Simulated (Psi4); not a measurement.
## AlBH$_{2}$OF$_{2}$: energy and gradient calculation

- system: AlBH$_{2}$OF$_{2}$
- method: B3LYP/6-31G*, RKS (Psi4 1.11)

A bond length was changed on purpose from its optimised value.

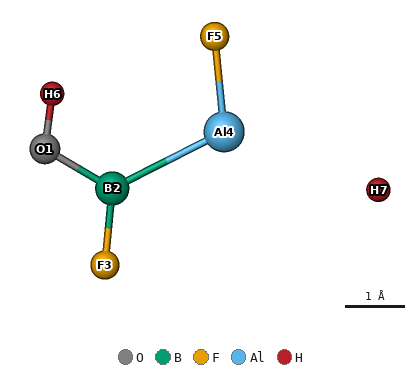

Figure 1. The structure (ball-and-stick view, seen on its broad side; atoms are numbered from 1 in the order of the input). Sticks mark near contacts. Bond lengths as drawn: Al–B 2.15 Å, Al–F 1.66 Å, B–F 1.33 Å, B–O 1.35 Å and H–O 0.96 Å.

The input (job.json)
```
{
  "schema_name": "qcschema_input",
  "schema_version": 1,
  "molecule": {
    "schema_name": "qcschema_molecule",
    "schema_version": 2,
    "symbols": ["O", "B", "F", "Al", "F", "H", "H"],
    "geometry": [1.00680828, 0.2595331, 5.65775687, 1.10034973, -0.70252647, 3.29578819, 2.34567924, -2.87419974, 3.06032831, -0.6444344, 1.1441139, 0.11878063, -2.04509941, 3.81146232, 0.99618046, 0.09558235, 1.82573811, 5.76358153, -0.94410717, -0.14777658, -5.08959937],
    "molecular_charge": 0,
    "molecular_multiplicity": 1,
    "fix_symmetry": "c1"
  },
  "driver": "gradient",
  "model": {
    "method": "b3lyp",
    "basis": "6-31G*"
  },
  "keywords": {
    "reference": "rks",
    "puream": true,
    "e_convergence": 1e-09,
    "d_convergence": 1e-08,
    "scf_type": "pk",
    "dft_radial_points": 99,
    "dft_spherical_points": 590,
    "scf_properties": ["QUADRUPOLE", "MULLIKEN_CHARGES", "LOWDIN_CHARGES"]
  }
}
```

Command:
```bash
psi4 --qcschema job.json -n 1 --memory 2200MB
```

Output
```
Psi4 1.11 release

gradient() will perform analytic gradient computation.

   => Loading Basis Set <=

    Name: 6-31G*
    Role: ORBITAL
    Keyword: BASIS

         ---------------------------------------------------------
                                   SCF
                              RKS Reference
                        1 Threads,   2098 MiB Core
         ---------------------------------------------------------

  ==> Geometry <==

    Molecular point group: c1
    Full point group: C1

    Geometry (in Bohr), charge = 0, multiplicity = 1:

       Center              X                  Y                   Z               Mass
    ------------   -----------------  -----------------  -----------------  -----------------
         O            0.839938735518    -0.238182932869     3.447810583633    15.994914619570
         B            0.933480185518    -1.200242502869     1.085841903633    11.009305360000
         F            2.178809695518    -3.371915772869     0.850382023633    18.998403162730
         AL          -0.811303944482     0.646397867131    -2.091165656367    26.981538530000
         F           -2.211968954482     3.313746287131    -1.213765826367    18.998403162730
         H           -0.071287194482     1.328022077131     3.553635243633     1.007825032230
         H           -1.110976714482    -0.645492612869    -7.299545656367     1.007825032230

  Running in c1 symmetry.

  Rotational constants: A =      0.22544  B =      0.07165  C =      0.05437 [cm^-1]
  Rotational constants: A =   6758.62149  B =   2148.16012  C =   1630.06296 [MHz]
  Nuclear repulsion =  187.017464082916746

  Charge       = 0
  Multiplicity = 1
  Electrons    = 46
  Nalpha       = 23
  Nbeta        = 23

  ==> Algorithm <==

  SCF Algorithm Type is PK.
  DIIS enabled.
  MOM disabled.
  Fractional occupation disabled.
  Guess Type is SAD.
  Energy threshold   = 1.00e-09
  Density threshold  = 1.00e-08
  Integral threshold = 1.00e-12

  ==> Primary Basis <==

  Basis Set: 6-31G*
    Blend: 6-31G*
    Number of shells: 36
    Number of basis functions: 78
    Number of Cartesian functions: 83
    Spherical Harmonics?: true
    Max angular momentum: 2

  ==> DFT Potential <==

   => LibXC <=

    Version 7.1.2

   => Composite Functional: B3LYP <=

    B3LYP Hyb-GGA Exchange-Correlation Functional

    Deriv               =              1
    GGA                 =           TRUE
    Meta                =          FALSE

    Exchange Hybrid     =           TRUE
    MP2 Hybrid          =          FALSE

   => Exchange Functionals <=

    0.0800   Slater exchange
    0.7200         Becke 88

   => Exact (HF) Exchange <=

    0.2000               HF

   => Correlation Functionals <=

    0.1900   Vosko, Wilk & Nusair (VWN5_RPA)
    0.8100   Lee, Yang & Parr

   => LibXC Density Thresholds  <==

    XC_HYB_GGA_XC_B3LYP:  1.00E-15

   => Molecular Quadrature <=

    Radial Scheme          =       TREUTLER
    Pruning Scheme         =           NONE
    Nuclear Scheme         =       TREUTLER

    Blocking Scheme        =         OCTREE
    BS radius alpha        =              1
    Pruning alpha          =              1
    Radial Points          =             99
    Spherical Points       =            590
    Total Points           =         392474
    Total Blocks           =           2901
    Max Points             =            256
    Max Functions          =             76
    Weights Tolerance      =       1.00E-15

  ==> Integral Setup <==

  Using in-core PK algorithm.
   Calculation information:
      Number of atoms:                   7
      Number of AO shells:              36
      Number of primitives:             95
      Number of atomic orbitals:        83
      Number of basis functions:        78

      Integral cutoff                 1.00e-12
      Number of threads:                 1

  Performing in-core PK
  Using 9495642 doubles for integral storage.
  We computed 180885 shell quartets total.
  Whereas there are 222111 unique shell quartets.

  ==> DiskJK: Disk-Based J/K Matrices <==

    J tasked:                  Yes
    K tasked:                  Yes
    wK tasked:                  No
    Memory [MiB]:              928
    Schwarz Cutoff:          1E-12

  Cached 100.0% of DFT collocation blocks in 0.630 [GiB].

  Minimum eigenvalue in the overlap matrix is 1.8517238550E-02.
  Reciprocal condition number of the overlap matrix is 4.3289799066E-03.
    Using symmetric orthogonalization.

  ==> Pre-Iterations <==

  SCF Guess: Superposition of Atomic Densities via on-the-fly atomic UHF (no occupation information).

   -------------------------
    Irrep   Nso     Nmo
   -------------------------
     A         78      78
   -------------------------
    Total      78      78
   -------------------------

  ==> Iterations <==

                        Total Energy        Delta E     RMS |[F,P]|

   @RKS iter SAD:  -542.58388481941597   -5.42584e+02   0.00000e+00
   @RKS iter   1:  -543.23201310449429   -6.48128e-01   9.77126e-03 DIIS/ADIIS
   @RKS iter   2:  -542.65100772592882    5.81005e-01   1.83382e-02 DIIS/ADIIS
   @RKS iter   3:  -543.43374647223231   -7.82739e-01   1.69949e-03 DIIS/ADIIS
   @RKS iter   4:  -543.43935298402346   -5.60651e-03   1.10494e-03 DIIS/ADIIS
   @RKS iter   5:  -543.44259684038286   -3.24386e-03   2.90141e-04 DIIS/ADIIS
   @RKS iter   6:  -543.44287714036841   -2.80300e-04   1.32073e-04 DIIS/ADIIS
   @RKS iter   7:  -543.44302853349325   -1.51393e-04   3.11561e-05 DIIS
   @RKS iter   8:  -543.44303473908030   -6.20559e-06   5.85928e-06 DIIS
   @RKS iter   9:  -543.44303484703266   -1.07952e-07   3.15093e-06 DIIS
   @RKS iter  10:  -543.44303487044920   -2.34165e-08   3.11050e-07 DIIS
   @RKS iter  11:  -543.44303487076502   -3.15822e-10   5.18963e-08 DIIS
   @RKS iter  12:  -543.44303487077514   -1.01181e-11   6.23219e-09 DIIS
  Energy and wave function converged.

  ==> Post-Iterations <==

   Electrons on quadrature grid:
      Ntotal   =   45.9999971299 ; deviation = -2.870e-06

    Orbital Energies [Eh]
    ---------------------

    Doubly Occupied:

       1A    -56.106895     2A    -24.712212     3A    -24.678390
       4A    -19.200408     5A     -6.847515     6A     -4.197299
       7A     -2.753569     8A     -2.748863     9A     -2.746766
      10A     -1.220753    11A     -1.156891    12A     -1.068259
      13A     -0.611189    14A     -0.534997    15A     -0.489546
      16A     -0.470946    17A     -0.460332    18A     -0.432748
      19A     -0.419053    20A     -0.415479    21A     -0.383957
      22A     -0.334164    23A     -0.232779

    Virtual:

      24A     -0.097390    25A     -0.093119    26A     -0.006348
      27A      0.028510    28A      0.040727    29A      0.117288
      30A      0.135889    31A      0.165754    32A      0.188329
      33A      0.201411    34A      0.288813    35A      0.321290
      36A      0.387045    37A      0.472840    38A      0.483622
      39A      0.500917    40A      0.523728    41A      0.542642
      42A      0.635826    43A      0.672862    44A      0.752562
      45A      0.796155    46A      0.906858    47A      0.918015
      48A      0.967161    49A      1.099036    50A      1.175921
      51A      1.223438    52A      1.232344    53A      1.271166
      54A      1.301824    55A      1.327048    56A      1.327280
      57A      1.363194    58A      1.504409    59A      1.524097
      60A      1.617079    61A      1.684950    62A      1.723330
      63A      1.753857    64A      1.825986    65A      1.843014
      66A      1.848011    67A      1.930723    68A      1.940902
      69A      1.973929    70A      1.980301    71A      2.199995
      72A      2.220711    73A      2.360629    74A      2.378413
      75A      2.517302    76A      2.647330    77A      2.799841
      78A      3.140875

    Final Occupation by Irrep:
              A
    DOCC [    23 ]
    NA   [    23 ]
    NB   [    23 ]

  @RKS Final Energy:  -543.44303487077514

   => Energetics <=

    Nuclear Repulsion Energy =            187.0174640829167458
    One-Electron Energy =               -1125.8135867397736547
    Two-Electron Energy =                 438.1669210284939595
    DFT Exchange-Correlation Energy =     -42.8138332424121515
    Empirical Dispersion Energy =           0.0000000000000000
    VV10 Nonlocal Energy =                  0.0000000000000000
    Total Energy =                       -543.4430348707751364

Computation Completed

Properties will be evaluated at   0.000000,   0.000000,   0.000000 [a0]

Properties computed using the SCF density matrix

 Multipole Moments:

 ------------------------------------------------------------------------------------
     Multipole            Electronic (a.u.)      Nuclear  (a.u.)        Total (a.u.)
 ------------------------------------------------------------------------------------

 L = 1.  Multiply by 2.5417464519 to convert [e a0] to [Debye]
 Dipole X            :          0.6217834           -0.6407377           -0.0189543
 Dipole Y            :         -0.2789312            0.6555004            0.3765692
 Dipole Z            :          2.2000206           -1.1898240            1.0101966
 Magnitude           :                                                    1.0782675

 L = 2.  Multiply by 1.3450342976 to convert [e a0^2] to [Debye ang]
 Quadrupole XX       :       -132.0424893          106.5572023          -25.4852870
 Quadrupole XY       :        148.9019984         -145.4875563            3.4144421
 Quadrupole XZ       :       -102.2658820           98.9860720           -3.2798100
 Quadrupole YY       :       -244.4747724          216.4254291          -28.0493433
 Quadrupole YZ       :         84.7063134          -83.2331186            1.4731949
 Quadrupole ZZ       :       -278.0508723          243.5221890          -34.5286832
 Traceless XX        :         86.1468886          -82.2777378            3.8691508
 Traceless YY        :        -26.2853944           27.5904889            1.3050946
 Traceless ZZ        :        -59.8614943           54.6872489           -5.1742454

 ------------------------------------------------------------------------------------
  Mulliken Charges: (a.u.)
   Center  Symbol    Alpha    Beta     Spin     Total
       1     O     4.25727  4.25727  0.00000 -0.51453
       2     B     2.29034  2.29034  0.00000  0.41932
       3     F     4.61838  4.61838  0.00000 -0.23676
       4    AL     6.26128  6.26128  0.00000  0.47744
       5     F     4.71933  4.71933  0.00000 -0.43866
       6     H     0.27787  0.27787  0.00000  0.44425
       7     H     0.57553  0.57553  0.00000 -0.15107

   Total alpha = 23.00000, Total beta = 23.00000, Total charge = -0.00000

  Lowdin Charges: (a.u.)
   Center  Symbol    Alpha    Beta     Spin     Total
       1     O     4.10360  4.10360  0.00000 -0.20721
       2     B     2.55724  2.55724  0.00000 -0.11447
       3     F     4.49429  4.49429  0.00000  0.01141
       4    AL     6.34474  6.34474  0.00000  0.31053
       5     F     4.62021  4.62021  0.00000 -0.24042
       6     H     0.32399  0.32399  0.00000  0.35202
       7     H     0.55593  0.55593  0.00000 -0.11186

  Total alpha = 23.00000, Total beta = 23.00000, Total charge = -0.00000

	total time  =          8 seconds =       0.13 minutes

         ------------------------------------------------------------
                                   SCF GRAD
         ------------------------------------------------------------

  ==> Geometry <==

    Molecular point group: c1
    Full point group: C1

    Geometry (in Bohr), charge = 0, multiplicity = 1:

       Center              X                  Y                   Z               Mass
    ------------   -----------------  -----------------  -----------------  -----------------
         O            0.839938735518    -0.238182932869     3.447810583633    15.994914619570
         B            0.933480185518    -1.200242502869     1.085841903633    11.009305360000
         F            2.178809695518    -3.371915772869     0.850382023633    18.998403162730
         AL          -0.811303944482     0.646397867131    -2.091165656367    26.981538530000
         F           -2.211968954482     3.313746287131    -1.213765826367    18.998403162730
         H           -0.071287194482     1.328022077131     3.553635243633     1.007825032230
         H           -1.110976714482    -0.645492612869    -7.299545656367     1.007825032230

  Nuclear repulsion =  187.017464082916746

  ==> Basis Set <==

  Basis Set: 6-31G*
    Blend: 6-31G*
    Number of shells: 36
    Number of basis functions: 78
    Number of Cartesian functions: 83
    Spherical Harmonics?: true
    Max angular momentum: 2

  ==> DirectJKGrad: Integral-Direct SCF Gradients <==

    Gradient:                    1
    J tasked:                  Yes
    K tasked:                  Yes
    wK tasked:                  No
    Integrals threads:           1
    Schwarz Cutoff:          1E-12

  ==> DFT Potential <==

   => LibXC <=

    Version 7.1.2

   => Composite Functional: B3LYP <=

    B3LYP Hyb-GGA Exchange-Correlation Functional

    Deriv               =              1
    GGA                 =           TRUE
    Meta                =          FALSE

    Exchange Hybrid     =           TRUE
    MP2 Hybrid          =          FALSE

   => Exchange Functionals <=

    0.0800   Slater exchange
    0.7200         Becke 88

   => Exact (HF) Exchange <=

    0.2000               HF

   => Correlation Functionals <=

    0.1900   Vosko, Wilk & Nusair (VWN5_RPA)
    0.8100   Lee, Yang & Parr

   => LibXC Density Thresholds  <==

    XC_HYB_GGA_XC_B3LYP:  1.00E-15

   => Molecular Quadrature <=

    Radial Scheme          =       TREUTLER
    Pruning Scheme         =           NONE
    Nuclear Scheme         =       TREUTLER

    Blocking Scheme        =         OCTREE
    BS radius alpha        =              1
    Pruning alpha          =              1
    Radial Points          =             99
    Spherical Points       =            590
    Total Points           =         392474
    Total Blocks           =           2901
    Max Points             =            256
    Max Functions          =             76
    Weights Tolerance      =       1.00E-15

  -Total Gradient:
     Atom            X                  Y                   Z
    ------   -----------------  -----------------  -----------------
       1       -0.001078022103     0.002389510971     0.001688257408
       2       -0.006020547708     0.008776389885    -0.004057108124
       3        0.001525982952    -0.001291957204     0.003764763170
       4        0.002769777306     0.008846591726     0.039281518418
       5        0.000934470843    -0.001030816499     0.001504564314
       6        0.004178333417    -0.007571357435    -0.001568146438
       7       -0.002329048293    -0.010063261273    -0.040558235479

	total time  =          3 seconds =       0.05 minutes

    Psi4 run time: 0:00:10.55
```

File result.json
```
{
 "driver": "gradient",
 "model": {
  "method": "b3lyp",
  "basis": "6-31G*"
 },
 "success": true,
 "return_result": [-0.0010780221032663517, 0.0023895109711269957, 0.0016882574079920554, -0.006020547708395191, 0.008776389884838143, -0.004057108123699665, 0.0015259829523149582, -0.0012919572038749272, 0.0037647631698345396, 0.002769777306182764, 0.008846591726327326, 0.03928151841822147, 0.000934470842760951, -0.0010308164993233226, 0.0015045643144058624, 0.004178333416579388, -0.007571357434516257, -0.0015681464382420601, -0.0023290482930501356, -0.01006326127298758, -0.040558235478804064],
 "properties": {
  "calcinfo_nbasis": 78,
  "calcinfo_nmo": 78,
  "calcinfo_nalpha": 23,
  "calcinfo_nbeta": 23,
  "calcinfo_natom": 7,
  "nuclear_repulsion_energy": 187.01746408291675,
  "return_energy": -543.4430348707751,
  "return_gradient": [-0.0010780221032663517, 0.0023895109711269957, 0.0016882574079920554, -0.006020547708395191, 0.008776389884838143, -0.004057108123699665, 0.0015259829523149582, -0.0012919572038749272, 0.0037647631698345396, 0.002769777306182764, 0.008846591726327326, 0.03928151841822147, 0.000934470842760951, -0.0010308164993233226, 0.0015045643144058624, 0.004178333416579388, -0.007571357434516257, -0.0015681464382420601, -0.0023290482930501356, -0.01006326127298758, -0.040558235478804064],
  "scf_one_electron_energy": -1125.8135867397737,
  "scf_two_electron_energy": 438.16692102849396,
  "scf_xc_energy": -42.81383324241215,
  "scf_dipole_moment": [-0.01895429960921069, 0.3765692217713289, 1.0101966272049698],
  "scf_total_energy": -543.4430348707751,
  "scf_total_gradient": [-0.0010780221032663517, 0.0023895109711269957, 0.0016882574079920554, -0.006020547708395191, 0.008776389884838143, -0.004057108123699665, 0.0015259829523149582, -0.0012919572038749272, 0.0037647631698345396, 0.002769777306182764, 0.008846591726327326, 0.03928151841822147, 0.000934470842760951, -0.0010308164993233226, 0.0015045643144058624, 0.004178333416579388, -0.007571357434516257, -0.0015681464382420601, -0.0023290482930501356, -0.01006326127298758, -0.040558235478804064],
  "scf_iterations": 12
 }
}
```

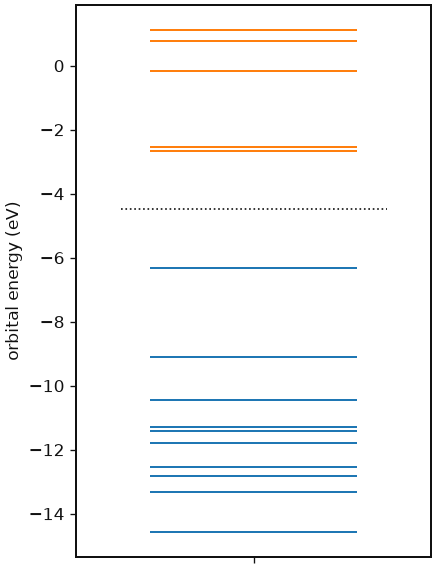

Figure 2. Orbital energies near the frontier; the dotted line parts filled from empty levels, and levels within 0.02 eV of each other stand side by side. Highest filled −6.33 eV, lowest empty −2.65 eV, 3.68 eV apart.

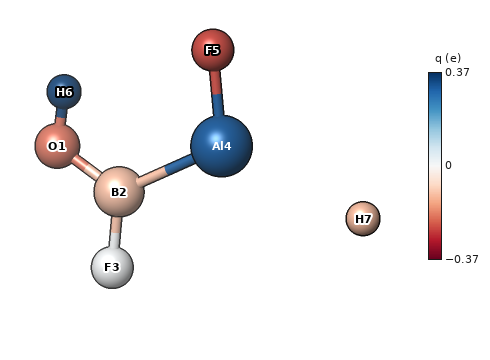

Figure 3. Löwdin charges, as the colour of each atom (ball-and-stick view, seen at a tilt; atoms are numbered from 1 in the order of the input). By element: O −0.21, B −0.11, F −0.24 to +0.01, Al +0.31 and H −0.11 to +0.35 e.

Key numbers

| quantity | value |
| --- | --- |
| outcome | converged |
| total energy | −543.443035 hartree |
| basis functions | 78 |
| largest force | 2.152 eV/Å |
| HOMO | −6.33 eV |
| LUMO | −2.65 eV |
| dipole moment | 2.74 D |
| hardware | 1 thread of Intel Xeon (Granite Rapids), 64 GiB of memory available, shared host |
| wall time | 12 s |
| peak memory | 0.94 GiB |
